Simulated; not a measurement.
# HF on a two-dimensional sheet of Si of the honeycomb type: a line through a two-coordinate scan

Aim: follow the energy of HF on a two-dimensional sheet of Si of the honeycomb type (8 atoms of substrate and one adsorbate in a 2 × 2 cell) along one coordinate, height of the HF axis above the plane of Si1, with the other held at distance F9-H10 = 1.099 Å.

Program: an electronic-structure code. Level of theory: DFT PBE+D3(BJ), scalar-relativistic, plane waves, PAW. These are calculated values, not measurements.

6 further runs of the same task are left out: 1 that didn't finish, 5 set aside as unsound or not needed.

## Step 1: Starting point

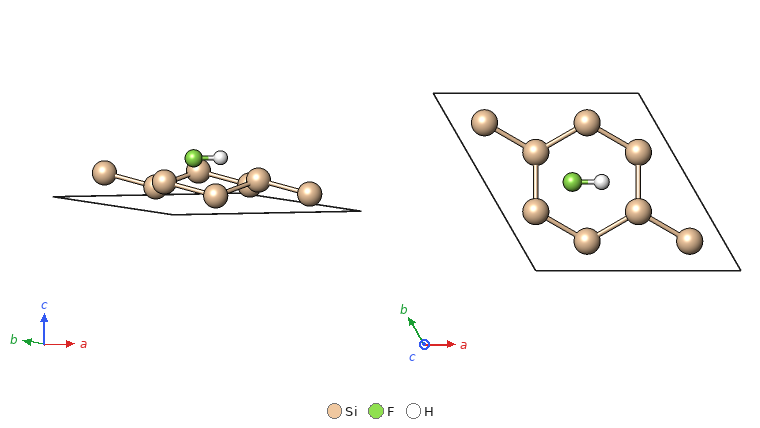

Start, viewed from the side (left, normal up) and from above (right); silicon light orange, fluorine green, hydrogen white; 1×1 surface cells, with atoms on the cell's edges repeated; the outline under the slab is one cell, and the vacuum is left out.

As a file:

```
Si F H
1.0
     7.69505    0.00000    0.00000
    -3.84753    6.66411    0.00000
     0.00000    0.00000   18.47080
Si F H
8 1 1
Direct
  0.16667 0.33333 0.24205
  0.16667 0.83333 0.24205
  0.66667 0.33333 0.24205
  0.66667 0.83333 0.24205
  0.33333 0.16667 0.21656
  0.33333 0.66667 0.21656
  0.83333 0.16667 0.21656
  0.83333 0.66667 0.21656
  0.42859 0.50000 0.28536
  0.57141 0.50000 0.28536
```

This is the geometry of the first run shown, built on a cell relaxed beforehand with the same method.

## Step 2: What is varied

Atoms count from 1 in the order of the input.

HF lies flat over one site of a rigid substrate while its bond length and height are varied.

The axes are (1) distance F9-H10: 8 values from 0.830 to 2.830 Å; (2) height of the HF axis above the plane of Si1: 8 values from 0.80 to 3.60 Å.

Nothing else is relaxed. Points are written as (first, second).

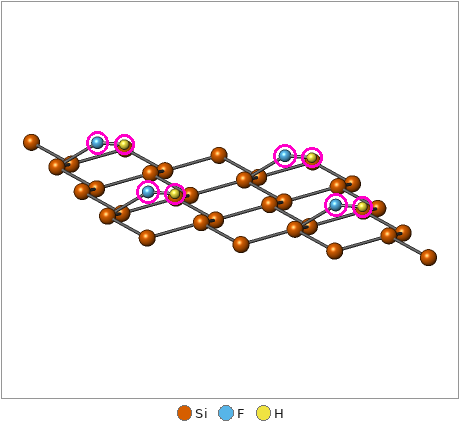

The geometry at (1.099 Å, 0.80 Å). Rings mark the moved atoms.

## Step 3: The run at (1.099 Å, 0.80 Å)

A dipole layer in the vacuum cancels the field that periodic copies would set up if the slab's two faces differ.

Contents of input.yaml:

```yaml
crystal:
  lattice:
    - [7.6950509495, 0.0, 0.0]
    - [-3.8475254748, 6.6641096057, 0.0]
    - [0.0, 0.0, 18.4707979143]
  atoms:
    - { symbol: Si, position: [0.1666666667, 0.3333333333, 0.2420468209] }
    - { symbol: Si, position: [0.1666666667, 0.8333333333, 0.2420468209] }
    - { symbol: Si, position: [0.6666666667, 0.3333333333, 0.2420468209] }
    - { symbol: Si, position: [0.6666666667, 0.8333333333, 0.2420468209] }
    - { symbol: Si, position: [0.3333333333, 0.1666666667, 0.2165580512] }
    - { symbol: Si, position: [0.3333333333, 0.6666666667, 0.2165580512] }
    - { symbol: Si, position: [0.8333333333, 0.1666666667, 0.2165580512] }
    - { symbol: Si, position: [0.8333333333, 0.6666666667, 0.2165580512] }
    - { symbol: F, position: [0.4285904663, 0.5, 0.2853584311] }
    - { symbol: H, position: [0.5714095337, 0.5, 0.2853584311] }
basis:
  ecutwfc: 420
kpoints:
  mp_grid: { grid: [6, 6, 1] }
hamiltonian:
  xc: pbe
  pseudopotentials: { kind: paw, paw: { folder: soft_1 } }
  dispersion: d3bj
scf:
  occupations: { method: gaussian, width: 0.1 }
output:
  forces: true
  eigenvalues: true
efield:
  axis: 3
  dipole_correction: true
  ramp_width: 0.04
```

Run with:

```
$ dft run input.yaml --threads 1 --pin off --max-ram 3072MiB --backend cpu --events-out ev --progress --plain --runs-dir out
```

The log of the run (excerpt; [...] marks lines left out):

```text
Warning: RAYON_NUM_THREADS=1 ignored (pool sized by the plan → 1); use --threads N
[...]
Pseudopotentials: kind: paw
Pseudopotential: Si, paw, valence charge 4, recommended cutoff 420 eV (normal), <dir>
Pseudopotential: F, paw, valence charge 7, recommended cutoff 420 eV (normal), <dir>
Pseudopotential: H, paw, valence charge 1, recommended cutoff 420 eV (normal), <dir>
Functional definition: PBE
[...]
Crystal: 10 atoms, lattice volume = 947.195 Å³
Basis set: ecut = 420 eV, 18439 PW (Γ), exchange–correlation on 108×108×250 points (8 copies of the dense FFT grid, shifted against one another)
Bands: 30, of which v1, the nominal top of the filled ones, is band 20 counted from 1 (19 counted from 0)
Symmetry: 1 space group operations
Space group: P1 (ITA 1), of the structure as read, at distance tolerance 9.8e-5 Å
k-points: 20 of 36 (time reversal used)
[...]
SCF iter   1: F=—  HF=-5905.937315 eV  |F-HF|=—  |Δ(HF+E_count)|=         —  Δρ=2.32e-2  dr2=5.13e0  ethr=3.10e-3  p=-0.000 e·Å  D=-2.37e-7 V/Å  ΔV_dip=0.00 eV  dr2_dipole=3.42e-3  V_vac-E_F(+/−)=5.75/5.75 eV  ⟨swp⟩=13.8  Hψ=4965  notcnv=0
[...]
SCF iter   9: F=-5904.293210 eV  HF=-5904.293210 eV  |F-HF|=2.96e-8  |Δ(HF+E_count)|=   1.68e-7  Δρ=1.29e-6  dr2=2.87e-8  ethr=2.50e-10  p=0.049 e·Å  D=9.45e-3 V/Å  ΔV_dip=-0.17 eV  dr2_dipole=4.53e-11  V_vac-E_F(+/−)=4.30/4.47 eV  ⟨swp⟩=22.3  Hψ=4491  notcnv=0
[...]
SCF converged after 9 iterations
Free energy (F): -5904.293210 eV
[...]
E sigma→0 (E₀):  -5904.290538 eV
Entropy (-TS):   -0.005345 eV (-0.535 meV/atom)
Fermi energy:    -2.401885 eV
Dipole field:    D = 0.009445 V/Å  (p = 0.049441 e·Å, saw-weighted, corrected)
Work function:   Φ+ = 4.2962 eV   Φ− = 4.4707 eV
Levels:          The Fermi level and band energies are counted from a zero that moves with the ramp; work functions are not
[...]
--- Forces (eV/Å), atoms counted from 1 ---
  atom   1  Si    -1.28256635    -0.98634785    -1.05654878
  atom   2  Si     0.23678921     0.12221188    -0.23396707
  atom   3  Si     0.47422425    -0.47515497    -0.14357178
  atom   4  Si    -0.08600686     1.36170383    -0.46769392
  atom   5  Si    -0.16117839    -1.08280974    -0.45728466
  atom   6  Si    -1.45747747     0.95456407    -0.98616427
  atom   7  Si     0.27056640    -0.06180584    -0.17887472
  atom   8  Si     0.17337142     0.27495903    -0.32516414
[...]
--- Band table (eV; the first three rows and the last of 20) ---
[...]
```

Wall time 99 s (1 thread of Arm Neoverse N1, shared host); peak memory 0.93 GiB.

Read from this run: work function 4.30 eV (top face), 4.47 eV (bottom face); gap on the mesh 0.08 eV, too small against the smearing to count; dipole along +c 0.049 e·Å per cell.

## Step 4: Point (1.099 Å, 1.12 Å)

input.yaml: that of step 3 with these lines changed.

```diff
@@ -14,4 +14,4 @@
     - { symbol: Si, position: [0.8333333333, 0.6666666667, 0.2165580512] }
-    - { symbol: F, position: [0.4285904663, 0.5, 0.2853584311] }
-    - { symbol: H, position: [0.5714095337, 0.5, 0.2853584311] }
+    - { symbol: F, position: [0.4285904663, 0.5, 0.3026830752] }
+    - { symbol: H, position: [0.5714095337, 0.5, 0.3026830752] }
 basis:
@@ -29,2 +29,6 @@
   eigenvalues: true
+  write_density: true
+  write_potential: true
+  elf: true
+  volumetric_format: npy
 efield:
```

Run with:

```
$ dft run input.yaml --threads 1 --pin off --max-ram 3072MiB --backend cpu --events-out ev --progress --plain --runs-dir out
```

The log of the run:

```text
[... 38 lines left out ...]
SCF 1 converged in 9 iterations: F = -5905.347577 eV  dr2 = 3.24e-8
WARN: The input density's exchange-correlation potential varies sharply where the density is thin. Do not read a vacuum level from v_tot or v_xc, or from such a field of the output density. On a cell that repeats whose density bears no net charge and no dipole along the vacuum's axis use v_es (v_loc + v_h of the components); under efield.dipole_correction with no amplitude use v_es + v_field, which holds any external_charges[].barrier, or the levels of the report's work_function block, which leave it out; under a non-zero efield.amplitude the vacuum is tilted and has no level; on a cell that repeats and bears such a dipole with no correction it is tilted too, and efield.dipole_correction with no amplitude gives each side of its ramp a level where efield: is served; in a cell that repeats whose density bears a net charge (total_charge, or a fill off its count) it is curved and has none; of a slab under crystal.periodic whose density bears no net charge use v_es, which has a level on each side, short of where the two are joined; of another it falls or rises all the way out and has none; of a slab beside external_charges read slab_vacuum_level instead, which it has where they leave it neutral. The grid or the basis barely resolves most such structure, and the values can differ between equally converged runs; as a rule a tighter scf.convergence.dr2_threshold does not remove it. Where the density itself ripples (under the LDA too) a higher basis.ecutwfc lessens it. The files hold the spikes' plane waves up to the density's cutoff. Files: v_tot and the like, and their columns of v_z.tsv (output.write_potential); v_xc and the like, and their columns of v_comp_z.tsv (output.write_potential_components); where files of the output density stand in their place, no point of their own thin density is over the threshold below, and this is of outcome.potential() and, of a run that writes arrays (npy), the arrays of these names. Measured: with its Gaussian average of σ = 0.25 Å subtracted twice, the exchange-correlation potential is over 0.1 eV at 1 of the grid points where the equally averaged density (valence and model cores) is under 1e-3 e/Å³, and 0.104 eV at the most among them, at an averaged density of 6.7e-8 e/Å³. See output.write_potential in the manual, Limitations
SCF converged after 9 iterations
Free energy (F): -5905.347577 eV
Harris-Foulkes:  -5905.347577 eV  (|F-HF|=2.96e-8)
Internal energy: -5905.341577 eV  (E = F + TS)
E sigma→0 (E₀):  -5905.344577 eV
Entropy (-TS):   -0.006001 eV (-0.600 meV/atom)
Fermi energy:    -2.422666 eV
Dipole field:    D = 0.007243 V/Å  (p = 0.037913 e·Å, saw-weighted, corrected)
Work function:   Φ+ = 4.3399 eV   Φ− = 4.4736 eV
Levels:          The Fermi level and band energies are counted from a zero that moves with the ramp; work functions are not
--- Per-component energies (eV) ---
  E_band       = -359.165304
  E_kinetic    = 528.537721
  E_local      = -7488.044703  (includes V_loc(G=0)·N_el)
  E_nonlocal   = 272.340956
  E_hartree    = 3448.315548
  E_xc         = -531.578991
  E_vxc        = -483.715546  (∫ρ·V_xc dr)
  E_paw        = -4296.888566  (= ΣΔE_a)
  E_vpaw       = -84.994984  (= ΣTr[D̂ρ^β])
  E_aug_tail   = 0.000354  (compensation charges beyond the density's cutoff)
  E_efield     = 0.000137  (sawtooth field / dipole correction)
  E_vefield    = 0.083980  (∫n·V_field dr)
  E_ewald      = 2163.567271
  E_disp       = -1.591304  (pairwise vdW)
  E_smearing   = -0.006001  (= −TS)
  E_closure    = 0.000000  (closes the sum)
  Σ components = -5905.347577   (vs F -5905.347577, Δ=0.00e0)
--- Forces (eV/Å), atoms counted from 1 ---
  atom   1  Si    -0.74243447    -0.58645082    -0.71867864
  atom   2  Si     0.17554535     0.10579575    -0.21766748
  atom   3  Si     0.18941400    -0.16090534    -0.01005459
  atom   4  Si    -0.04753533     0.83332832    -0.34388206
  atom   5  Si    -0.06783715    -0.68081450    -0.32629734
  atom   6  Si    -0.93708128     0.63311477    -0.71089842
  atom   7  Si     0.20542638    -0.06089745    -0.17083741
  atom   8  Si     0.07404363     0.11326466    -0.18275761
  atom   9  F      2.23590370     0.05540558     2.73891591
  atom  10  H     -1.08542524    -0.25184003    -0.05776892
  max |Σ_I F_I| component: 7.34e-5 eV/Å
--- Band table (eV; the first three rows and the last of 20) ---
  k-point 0: bands = ["-28.8468", "-13.7405", "-13.5454", "-11.9282", "-11.3483", "-10.7717", "-10.4464", "-9.9677", "-9.7039", "-9.0541", "-8.3820", "-5.8789", "-5.2051", "-4.9973", "-4.9281", "-3.9322", "-3.8000", "-3.5195", "-3.3514", "-3.1546", "-2.1375", "-1.9280", "-1.8969", "-1.4685", "-1.3507", "-1.0943", "-0.5535", "-0.0963", "0.5611", "0.7627"]
  k-point 1: bands = ["-28.8468", "-13.6796", "-13.5375", "-12.1357", "-11.4733", "-10.7947", "-10.4296", "-9.7612", "-9.3820", "-9.0966", "-8.2306", "-5.8332", "-5.4873", "-5.3072", "-4.9351", "-4.4240", "-3.9997", "-3.7584", "-3.5227", "-3.1044", "-1.9553", "-1.7746", "-1.6213", "-1.1769", "-0.8778", "-0.7184", "-0.1774", "-0.0328", "0.6682", "1.0094"]
  k-point 2: bands = ["-28.8468", "-13.6037", "-13.4047", "-12.6026", "-11.5827", "-10.8466", "-10.3892", "-9.4448", "-9.1703", "-8.7159", "-7.7808", "-6.1557", "-5.9152", "-5.7358", "-5.2738", "-4.7476", "-4.5007", "-4.1179", "-3.6203", "-3.1688", "-1.7019", "-1.4209", "-1.1166", "-0.6965", "-0.3234", "0.0009", "0.3663", "0.4587", "1.4776", "1.6729"]
  k-point 19: bands = ["-28.8468", "-13.7504", "-13.0780", "-12.6067", "-11.6967", "-11.5347", "-9.8397", "-9.4749", "-8.9068", "-8.5028", "-7.0164", "-6.8561", "-6.4051", "-5.9805", "-5.1856", "-4.7902", "-4.6296", "-4.4151", "-3.7182", "-3.2740", "-1.6306", "-1.2655", "-0.9666", "-0.4609", "0.0040", "0.1842", "0.9999", "1.7698", "1.8254", "1.8468"]
```

Run time: 2.3 min. Hardware: 1 thread of Arm Neoverse N1, shared host; peak memory 0.96 GiB.

Read from this run: work function 4.34 eV (top face), 4.47 eV (bottom face); gap on the mesh 0.04 eV, too small against the smearing to count; dipole along +c 0.038 e·Å per cell.

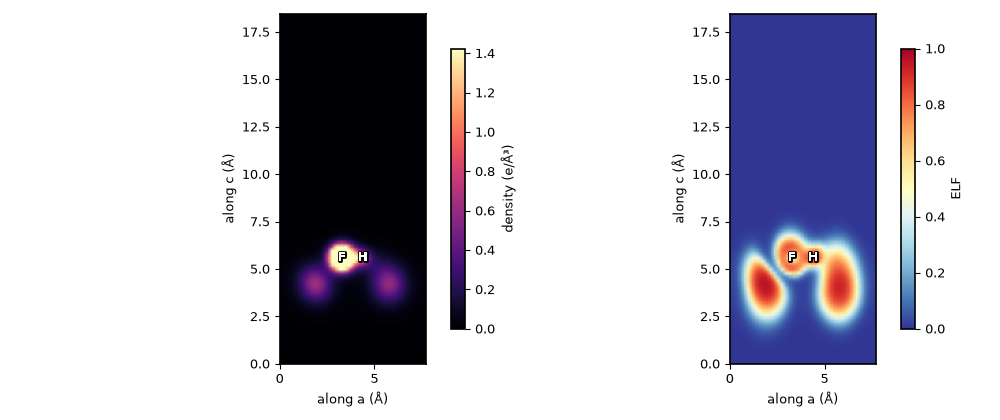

Density (left) and ELF (right) in a lattice plane of the grid's cell (edges 7.70 and 18.47 Å, at 0.500 of the third edge), which holds F and H. Only atoms in the plane are labelled; the density scale stops at 1.42 e/Å³. Both are smooth fields of the valence electrons: close to the nuclei they are not physical.

Maxima of ELF outside the ion cores: 0.96 on the Si–Si line, 1.1 Å from Si; 0.92 at H; 0.85 beside Si, off the lines to its neighbours, 1.1 Å from Si.

## Step 5: Point (1.099 Å, 1.44 Å)

input.yaml: that of step 4 with these lines changed.

```diff
@@ -14,4 +14,4 @@
     - { symbol: Si, position: [0.8333333333, 0.6666666667, 0.2165580512] }
-    - { symbol: F, position: [0.4285904663, 0.5, 0.3026830752] }
-    - { symbol: H, position: [0.5714095337, 0.5, 0.3026830752] }
+    - { symbol: F, position: [0.4285904663, 0.5, 0.3200077193] }
+    - { symbol: H, position: [0.5714095337, 0.5, 0.3200077193] }
 basis:
@@ -29,6 +29,2 @@
   eigenvalues: true
-  write_density: true
-  write_potential: true
-  elf: true
-  volumetric_format: npy
 efield:
```

Run with:

```
$ dft run input.yaml --threads 1 --pin off --max-ram 3072MiB --backend cpu --events-out ev --progress --plain --runs-dir out
```

The log of the run (excerpt; [...] marks lines left out):

```text
Warning: RAYON_NUM_THREADS=1 ignored (pool sized by the plan → 1); use --threads N
[...]
[... 5 set-up lines as earlier in the session ...]
[...]
Crystal: 10 atoms, lattice volume = 947.195 Å³
Basis set: ecut = 420 eV, 18439 PW (Γ), exchange–correlation on 108×108×250 points (8 copies of the dense FFT grid, shifted against one another)
Bands: 30, of which v1, the nominal top of the filled ones, is band 20 counted from 1 (19 counted from 0)
[... 2 set-up lines as earlier in the session ...]
k-points: 20 of 36 (time reversal used)
[...]
SCF converged after 9 iterations
Free energy (F): -5906.037627 eV
[...]
E sigma→0 (E₀):  -5906.034578 eV
Entropy (-TS):   -0.006097 eV (-0.610 meV/atom)
Fermi energy:    -2.482598 eV
Dipole field:    D = 0.004426 V/Å  (p = 0.023167 e·Å, saw-weighted, corrected)
Work function:   Φ+ = 4.4295 eV   Φ− = 4.5113 eV
Levels:          The Fermi level and band energies are counted from a zero that moves with the ramp; work functions are not
[...]
--- Forces (eV/Å), atoms counted from 1 ---
  atom   1  Si    -0.54326688    -0.42133514    -0.54979886
  atom   2  Si     0.14316047     0.07099544    -0.15999472
  atom   3  Si     0.06407852    -0.03485975     0.06199938
  atom   4  Si    -0.04513818     0.46609138    -0.22183438
  atom   5  Si    -0.01272475    -0.40965761    -0.20698261
  atom   6  Si    -0.51365059     0.36980654    -0.39110405
  atom   7  Si     0.15062324    -0.05961368    -0.14258728
  atom   8  Si     0.02048051     0.04121320    -0.08863202
[...]
--- Band table (eV; the first three rows and the last of 20) ---
[...]
```

Run time: 98 s. Hardware: 1 thread of Arm Neoverse N1, shared host; peak memory 0.94 GiB.

This gives work function 4.43 eV (top face), 4.51 eV (bottom face); gap on the mesh 0.03 eV, too small against the smearing to count; dipole along +c 0.023 e·Å per cell.

[end of part 1 of 2]
